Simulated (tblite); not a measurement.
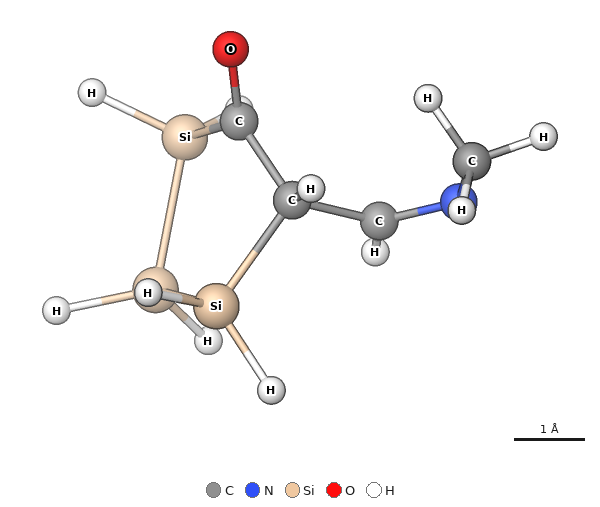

**Figure 1.** The starting structure (ball-and-stick view, seen at a tilt). Bond lengths as drawn: C–C 1.44 to 1.47 Å, C–H 1.09 to 1.13 Å, C–N 1.28 to 1.45 Å, C–O 1.23 Å, C–Si 1.84 to 1.89 Å, H–Si 1.44 to 1.49 Å and Si–Si 2.25 to 2.26 Å.

# Run report: C4H11NOSi3, geometry relaxation (part 1 of 4)

System: C4H11NOSi3.
Method: GFN2-xTB geometry optimisation, gas phase (tblite 0.8.0).

It belongs to a series of runs on one base structure; here: H on C replaced by CH=NMe.

Input file
```
{"job": {"kind": "relax", "xc": "GFN2-xTB", "basis": "xTB"}, "charge": 0, "multiplicity": 1}
C      3.108300     0.424600    -0.284100
N      2.180900    -0.273400    -1.149800
C      0.946400    -0.431100    -0.868300
C      0.317700     0.120200     0.338700
Si    -0.638900    -1.224100     1.252600
Si    -2.517800    -1.097600     0.001700
Si    -2.083000     1.004900    -0.664300
C     -0.497400     1.304600     0.209500
O     -0.174300     2.417800     0.627600
H      3.420600    -0.160400     0.603500
H      2.698200     1.423800    -0.005000
H      3.992100     0.631600    -0.898500
H      0.316200    -0.974100    -1.567500
H      1.160500     0.366600     1.048100
H     -0.852800    -0.775200     2.609400
H      0.009200    -2.523100     1.112800
H     -2.494300    -2.039700    -1.111700
H     -3.724700    -1.188000     0.824200
H     -3.118700     1.840400     0.008400
H     -2.053200     1.162800    -2.090400
```

The first line tells a small driver script what to run in tblite; the rest is the geometry in Å.

Machine: 1 CPU thread, shared host.

Command:
```bash
OMP_NUM_THREADS=1 python <driver script> task.json out
```

The program's output
```
step      E/eV     max force
  0    -714.17328    3.080
  1    -714.41037    2.240
  2    -714.53873    1.375
  3    -714.61119    0.768
  4    -714.68784    0.549
  5    -714.71964    0.611
  6    -714.75603    0.511
  7    -714.79536    0.543
  8    -714.83266    0.507
  9    -714.85989    0.359
 10    -714.88175    0.367
 11    -714.89681    0.334
 12    -714.90704    0.243
 13    -714.91147    0.138
 14    -714.91445    0.136
 15    -714.91753    0.151
 16    -714.92071    0.180
 17    -714.92342    0.119
 18    -714.92543    0.114
 19    -714.92726    0.124
 20    -714.92938    0.154
 21    -714.93165    0.137
 22    -714.93393    0.100
 23    -714.93628    0.129
 24    -714.93882    0.134
 25    -714.94146    0.121
 26    -714.94382    0.127
 27    -714.94573    0.102
 28    -714.94754    0.134
 29    -714.94945    0.146
 30    -714.95114    0.095
 31    -714.95243    0.100
 32    -714.95341    0.088
 33    -714.95433    0.066
 34    -714.95533    0.079
 35    -714.95628    0.081
 36    -714.95717    0.087
 37    -714.95814    0.094
 38    -714.95941    0.082
 39    -714.96089    0.090
 40    -714.96231    0.081
 41    -714.96354    0.079
 42    -714.96488    0.096
 43    -714.96689    0.135
 44    -714.96949    0.140
 45    -714.97184    0.092
 46    -714.97344    0.100
 47    -714.97462    0.103
 48    -714.97599    0.101
 49    -714.97769    0.097
 50    -714.97932    0.094
 51    -714.98048    0.081
 52    -714.98124    0.084
 53    -714.98184    0.061
 54    -714.98234    0.051
 55    -714.98279    0.048
 56    -714.98313    0.051
 57    -714.98366    0.049
 58    -714.98419    0.055
 59    -714.98469    0.054
 60    -714.98508    0.045
 61    -714.98547    0.052
 62    -714.98594    0.077
 63    -714.98642    0.054
 64    -714.98684    0.062
 65    -714.98714    0.040
 66    -714.98741    0.037
 67    -714.98771    0.062
 68    -714.98808    0.068
 69    -714.98847    0.056
 70    -714.98889    0.050
 71    -714.98936    0.056
 72    -714.98986    0.065
 73    -714.99029    0.066
 74    -714.99056    0.046
 75    -714.99075    0.033
 76    -714.99098    0.045
 77    -714.99128    0.051
 78    -714.99163    0.049
 79    -714.99198    0.077
 80    -714.99230    0.044
 81    -714.99266    0.061
 82    -714.99310    0.058
 83    -714.99346    0.046
 84    -714.99375    0.041
 85    -714.99403    0.045
 86    -714.99449    0.067
 87    -714.99526    0.079
 88    -714.99637    0.073
 89    -714.99745    0.076
 90    -714.99823    0.068
 91    -714.99885    0.065
 92    -714.99961    0.090
 93    -715.00056    0.091
 94    -715.00175    0.070
 95    -715.00287    0.070
 96    -715.00363    0.069
 97    -715.00464    0.083
 98    -715.00562    0.078
 99    -715.00639    0.074
100    -715.00711    0.067
101    -715.00786    0.069
102    -715.00955    0.075
103    -715.01063    0.090
104    -715.01200    0.077
105    -715.01300    0.082
106    -715.01386    0.077
107    -715.01454    0.057
108    -715.01505    0.056
109    -715.01538    0.048
110    -715.01563    0.044
111    -715.01596    0.037
112    -715.01649    0.040
113    -715.01676    0.033
114    -715.01697    0.030
115    -715.01711    0.029
116    -715.01723    0.021
117    -715.01731    0.025
118    -715.01736    0.021
119    -715.01741    0.015
120    -715.01746    0.018
121    -715.01752    0.020
122    -715.01760    0.028
123    -715.01768    0.030
124    -715.01777    0.021
125    -715.01783    0.016
126    -715.01787    0.014
127    -715.01790    0.015
128    -715.01794    0.016
129    -715.01801    0.018
130    -715.01808    0.017
131    -715.01813    0.016
132    -715.01818    0.015
133    -715.01821    0.014
134    -715.01825    0.013
135    -715.01827    0.012
136    -715.01830    0.012
137    -715.01832    0.012
138    -715.01836    0.016
139    -715.01843    0.020
140    -715.01851    0.021
141    -715.01860    0.022
142    -715.01870    0.023
143    -715.01880    0.025
144    -715.01894    0.033
145    -715.01912    0.041
146    -715.01932    0.041
147    -715.01955    0.049
148    -715.01982    0.045
149    -715.02016    0.041
150    -715.02053    0.045
151    -715.02065    0.054
152    -715.02045    0.107
153    -715.02101    0.025
154    -715.02109    0.019
155    -715.02122    0.037
156    -715.02129    0.026
157    -715.02142    0.018
158    -715.02158    0.026
159    -715.02179    0.028
160    -715.02190    0.028
161    -715.02199    0.025
162    -715.02206    0.020
163    -715.02210    0.019
164    -715.02214    0.012
165    -715.02217    0.009
```

Trajectory as extended XYZ (Å, eV, eV/Å), 41 of the 166 frames kept, from step=0 to step=165
```
20
Properties=species:S:1:pos:R:3:forces:R:3 step=0 energy=-714.17328
C     3.1083    0.4246   -0.2841   -0.2130   0.6360  -0.4560
N     2.1809   -0.2734   -1.1498   -0.8630  -0.6740   0.2930
C     0.9464   -0.4311   -0.8683    1.4480   0.5530  -0.5350
C     0.3177    0.1202    0.3387    2.1020  -0.4880   2.1980
Si   -0.6389   -1.2241    1.2526   -0.3200  -0.9890   0.2550
Si   -2.5178   -1.0976    0.0017   -0.7180  -0.6720  -0.0580
Si   -2.0830    1.0049   -0.6643   -2.5400   0.7660  -0.5060
C    -0.4974    1.3046    0.2095    0.8110   2.2650   0.0330
O    -0.1743    2.4178    0.6276   -0.1580  -1.0430  -0.0660
H     3.4206   -0.1604    0.6035   -0.3650   0.2930  -0.4530
H     2.6982    1.4238   -0.0050    0.2650  -0.6240   0.2010
H     3.9921    0.6316   -0.8985   -0.0350  -0.2290   0.1220
H     0.3162   -0.9741   -1.5675    0.2060   0.1230  -0.1090
H     1.1605    0.3666    1.0481   -0.3980   0.0610  -0.5300
H    -0.8528   -0.7752    2.6094    0.2180  -0.0090   0.4040
H     0.0092   -2.5231    1.1128    0.3520   0.0610   0.2380
H    -2.4943   -2.0397   -1.1117   -0.2580  -0.2180   0.0190
H    -3.7247   -1.1880    0.8242   -0.0880  -0.2380  -0.1830
H    -3.1187    1.8404    0.0084    0.3870   0.1030  -0.3960
H    -2.0532    1.1628   -2.0904    0.1660   0.3250  -0.4690
20
Properties=species:S:1:pos:R:3:forces:R:3 step=4 energy=-714.68784
C     3.1031    0.4337   -0.3200    0.0640   0.0910  -0.1270
N     2.1930   -0.3046   -1.1571    0.0640   0.1930  -0.0540
C     0.9777   -0.4007   -0.8569   -0.1870  -0.1930   0.1780
C     0.3664    0.0999    0.4154    0.2650   0.3080   0.0860
Si   -0.6672   -1.2757    1.2718    0.0950   0.0490   0.0180
Si   -2.5562   -1.1277   -0.0077   -0.0600   0.0420  -0.0580
Si   -2.1954    1.0265   -0.6959    0.3530   0.0610  -0.0290
C    -0.4767    1.3379    0.1765   -0.1280  -0.0370   0.2140
O    -0.1620    2.4155    0.6460   -0.1500  -0.4370  -0.2970
H     3.3869   -0.1348    0.5624    0.0140  -0.1890   0.1210
H     2.7062    1.3981    0.0151   -0.0180  -0.0440  -0.1000
H     3.9995    0.6160   -0.9002    0.1850   0.0070  -0.1690
H     0.3437   -0.9481   -1.5608    0.0920   0.2160   0.1710
H     1.2019    0.3937    1.0701   -0.2810  -0.0150  -0.0170
H    -0.8309   -0.7864    2.6425    0.1320  -0.2030   0.0850
H     0.0526   -2.5362    1.1400    0.2160  -0.0300   0.2280
H    -2.5254   -2.0713   -1.1174   -0.2530  -0.2220  -0.0190
H    -3.7532   -1.2195    0.8148   -0.2470  -0.2660  -0.0710
H    -3.1270    1.8947   -0.0068   -0.1290   0.4260  -0.1280
H    -2.0420    1.1997   -2.1348   -0.0270   0.2420  -0.0340
20
Properties=species:S:1:pos:R:3:forces:R:3 step=8 energy=-714.83266
C     3.1293    0.4358   -0.3479    0.0440  -0.0710   0.1230
N     2.1937   -0.2810   -1.1711    0.1560   0.0710   0.0190
C     0.9967   -0.4018   -0.8097   -0.0290   0.1460  -0.1780
C     0.3904    0.1095    0.4498   -0.2770  -0.3920   0.0250
Si   -0.6576   -1.2915    1.2798   -0.0230  -0.0740  -0.0460
Si   -2.5888   -1.1346   -0.0239    0.0450   0.0150   0.0420
Si   -2.1992    1.0556   -0.7111   -0.2570  -0.0210   0.0720
C    -0.4951    1.2971    0.1837    0.0820   0.0960   0.0060
O    -0.1795    2.3861    0.6152   -0.1150   0.1520  -0.0140
H     3.3719   -0.1511    0.5455    0.1670  -0.0090  -0.1110
H     2.7101    1.3854   -0.0002    0.1880   0.0910  -0.1380
H     4.0350    0.6082   -0.9323   -0.1100  -0.0190   0.0870
H     0.3584   -0.8988   -1.5276   -0.2450  -0.0950   0.0110
H     1.1977    0.4233    1.1095   -0.0390   0.1030   0.1560
H    -0.7876   -0.8434    2.6779    0.0590  -0.1710  -0.0710
H     0.1225   -2.5411    1.2101    0.0010   0.1950   0.1250
H    -2.6031   -2.1331   -1.1155   -0.1270   0.0920   0.2050
H    -3.8161   -1.2989    0.7850    0.1400  -0.1040  -0.2050
H    -3.1420    2.0073   -0.0608    0.3480  -0.1210  -0.3480
H    -2.0419    1.2776   -2.1596   -0.0080   0.1160   0.2410
20
Properties=species:S:1:pos:R:3:forces:R:3 step=12 energy=-714.90704
C     3.1467    0.4326   -0.3486   -0.0530   0.0280  -0.0820
N     2.1955   -0.2594   -1.1755   -0.1380  -0.0650   0.0180
C     0.9990   -0.3835   -0.8100   -0.1090   0.0290   0.0480
C     0.3796    0.0893    0.4676    0.0210   0.2410  -0.0190
Si   -0.6624   -1.3110    1.2786   -0.0370  -0.0130   0.0030
Si   -2.5940   -1.1342   -0.0236    0.0310  -0.0720   0.0520
Si   -2.2139    1.0509   -0.7081    0.0970  -0.1400  -0.0210
C    -0.5066    1.2838    0.1881   -0.0650   0.0270  -0.0540
O    -0.2046    2.3864    0.5932    0.0250   0.0070   0.0220
H     3.3984   -0.1668    0.5298    0.0600   0.0520   0.0000
H     2.7472    1.3977   -0.0279    0.1290   0.0470   0.0960
H     4.0441    0.6008   -0.9393    0.0520  -0.0570  -0.0290
H     0.3305   -0.8848   -1.5069    0.0300   0.0330  -0.0130
H     1.1676    0.4420    1.1445   -0.0810  -0.1160  -0.0370
H    -0.7576   -0.9046    2.6853   -0.0580  -0.0430   0.0450
H     0.1633   -2.5176    1.2677    0.0590  -0.0670  -0.0150
H    -2.6646   -2.1505   -1.0822    0.0180   0.0130  -0.0210
H    -3.8284   -1.3587    0.7375   -0.0090   0.0030   0.0300
H    -3.1020    2.0601   -0.1416   -0.0180   0.0950   0.0010
H    -2.0429    1.3382   -2.1317    0.0470  -0.0010  -0.0240
20
Properties=species:S:1:pos:R:3:forces:R:3 step=16 energy=-714.92071
C     3.1452    0.4336   -0.3577    0.0590  -0.0120   0.0490
N     2.1797   -0.2609   -1.1686    0.0560   0.0910   0.0400
C     0.9820   -0.3738   -0.8047    0.0250   0.0050  -0.0130
C     0.3667    0.1059    0.4675   -0.0940  -0.1490   0.0360
Si   -0.6606   -1.3157    1.2801    0.0610  -0.0120   0.0360
Si   -2.5906   -1.1479   -0.0140   -0.0090   0.0070  -0.0070
Si   -2.2105    1.0370   -0.7107   -0.0700   0.0720  -0.0180
C    -0.5147    1.2941    0.1843    0.0100   0.0580   0.0730
O    -0.2086    2.3943    0.5929   -0.0410   0.0670  -0.0150
H     3.4126   -0.1581    0.5227   -0.0070  -0.0130  -0.0110
H     2.7776    1.4067   -0.0178    0.0260  -0.0160  -0.0220
H     4.0483    0.5870   -0.9477   -0.0610  -0.0540  -0.0890
H     0.3244   -0.8786   -1.5073   -0.0580   0.0190  -0.0060
H     1.1549    0.4303    1.1484    0.0490   0.0540   0.0350
H    -0.7652   -0.9237    2.6926   -0.0450  -0.0360  -0.0010
H     0.1775   -2.5209    1.2723    0.0070   0.0260  -0.0330
H    -2.6696   -2.1511   -1.0818    0.0270  -0.0210  -0.0430
H    -3.8312   -1.3668    0.7367   -0.0160   0.0050   0.0500
H    -3.0900    2.0748   -0.1598    0.0360  -0.0420  -0.0330
H    -2.0330    1.3448   -2.1303    0.0450  -0.0490  -0.0290
20
Properties=species:S:1:pos:R:3:forces:R:3 step=21 energy=-714.93165
C     3.1573    0.4326   -0.3579   -0.0420  -0.0150  -0.0580
N     2.1679   -0.2388   -1.1568   -0.0750  -0.0460  -0.0190
C     0.9703   -0.3588   -0.7962   -0.0430   0.0480   0.0640
C     0.3493    0.1068    0.4842    0.0800   0.1030   0.0410
Si   -0.6574   -1.3288    1.2898   -0.0370   0.0340  -0.0590
Si   -2.5918   -1.1570   -0.0098   -0.0130   0.0160  -0.0240
Si   -2.2156    1.0337   -0.7188    0.0580  -0.0070   0.0270
C    -0.5288    1.3064    0.1999   -0.0140  -0.0910  -0.0320
O    -0.2223    2.4137    0.5874   -0.0020  -0.0710   0.0090
H     3.4284   -0.1622    0.5186    0.0090  -0.0170  -0.0280
H     2.8173    1.4145   -0.0162    0.0250  -0.0040  -0.0100
H     4.0382    0.5567   -0.9866    0.0260   0.0020   0.0300
H     0.3078   -0.8576   -1.5038    0.0360   0.0740   0.0430
H     1.1474    0.4339    1.1590   -0.0360   0.0160   0.0000
H    -0.7868   -0.9576    2.7042   -0.0240  -0.0240   0.0200
H     0.2003   -2.5191    1.2677    0.0000   0.0080  -0.0240
H    -2.6675   -2.1556   -1.0897    0.0160   0.0350   0.0350
H    -3.8345   -1.3756    0.7481    0.0580   0.0120  -0.0140
H    -3.0778    2.0893   -0.1875   -0.0510  -0.0040  -0.0150
H    -2.0068    1.3340   -2.1387    0.0270  -0.0700   0.0130
20
Properties=species:S:1:pos:R:3:forces:R:3 step=25 energy=-714.94146
C     3.1619    0.4246   -0.3680    0.0310  -0.0060  -0.0250
N     2.1462   -0.2238   -1.1508    0.0470   0.0050   0.0060
C     0.9537   -0.3315   -0.7747    0.0310  -0.0420  -0.0150
C     0.3453    0.1206    0.5113   -0.0610  -0.0890   0.0080
Si   -0.6658   -1.3339    1.2888    0.0900   0.0360   0.0350
Si   -2.5929   -1.1529   -0.0150    0.0520   0.0100   0.0240
Si   -2.2107    1.0294   -0.7211   -0.0450   0.0320  -0.0140
C    -0.5414    1.3008    0.2133    0.0400   0.0790   0.0090
O    -0.2387    2.4146    0.5858   -0.0150   0.0440   0.0490
H     3.4428   -0.1747    0.5051   -0.0390   0.0170  -0.0830
H     2.8583    1.4182   -0.0225   -0.0160  -0.0530  -0.0070
H     4.0296    0.5271   -1.0185    0.0640   0.0090   0.0480
H     0.2930   -0.8160   -1.4885   -0.1180   0.0240   0.0090
H     1.1426    0.4531    1.1780    0.0160   0.0380   0.0860
H    -0.8176   -0.9966    2.7140    0.0070  -0.0270  -0.0610
H     0.2165   -2.5096    1.2496   -0.0480   0.0410  -0.0110
H    -2.6557   -2.1492   -1.0901   -0.0160  -0.0300  -0.0260
H    -3.8186   -1.3763    0.7594   -0.0280  -0.0080   0.0020
H    -3.0828    2.0936   -0.2163   -0.0070  -0.0400  -0.0460
H    -1.9709    1.2932   -2.1430    0.0120  -0.0400   0.0110
20
Properties=species:S:1:pos:R:3:forces:R:3 step=29 energy=-714.94945
C     3.1723    0.4167   -0.3860   -0.0070  -0.0190   0.0030
N     2.1307   -0.2105   -1.1497   -0.0190  -0.0080  -0.0730
C     0.9434   -0.3138   -0.7560    0.0060   0.0330  -0.0140
C     0.3404    0.1299    0.5390    0.0720   0.1220  -0.0350
Si   -0.6599   -1.3329    1.2920   -0.0420  -0.0090  -0.0320
Si   -2.5848   -1.1524   -0.0136   -0.0150  -0.0610   0.0090
Si   -2.2107    1.0276   -0.7254    0.0530  -0.0420   0.0080
C    -0.5491    1.3090    0.2267   -0.0200   0.0270   0.0250
O    -0.2558    2.4255    0.5969    0.0140   0.0410   0.0580
H     3.4503   -0.1875    0.4789   -0.0020  -0.0660   0.0580
H     2.8938    1.4124   -0.0306   -0.0380   0.0040  -0.0130
H     4.0400    0.5020   -1.0389    0.0100   0.0110  -0.0160
H     0.2552   -0.7692   -1.4681    0.0120   0.0130   0.0470
H     1.1323    0.4749    1.2123   -0.0370  -0.0340  -0.0180
H    -0.8417   -1.0409    2.7159    0.0170   0.0300   0.0650
H     0.2270   -2.4960    1.2342    0.0240  -0.0620  -0.0130
H    -2.6531   -2.1497   -1.0922   -0.0090   0.0120   0.0190
H    -3.8098   -1.3826    0.7653    0.0110   0.0040  -0.0250
H    -3.0907    2.0967   -0.2582   -0.0340   0.0090  -0.0270
H    -1.9350    1.2513   -2.1456    0.0030  -0.0090  -0.0280
```

The GFN2-xTB geometry optimisation behind this (20 atoms in its input) took 1.9 s of wall time on one thread of Arm Neoverse V1, with a peak memory of 0.18 GiB. The machine was shared, so the time is rough.
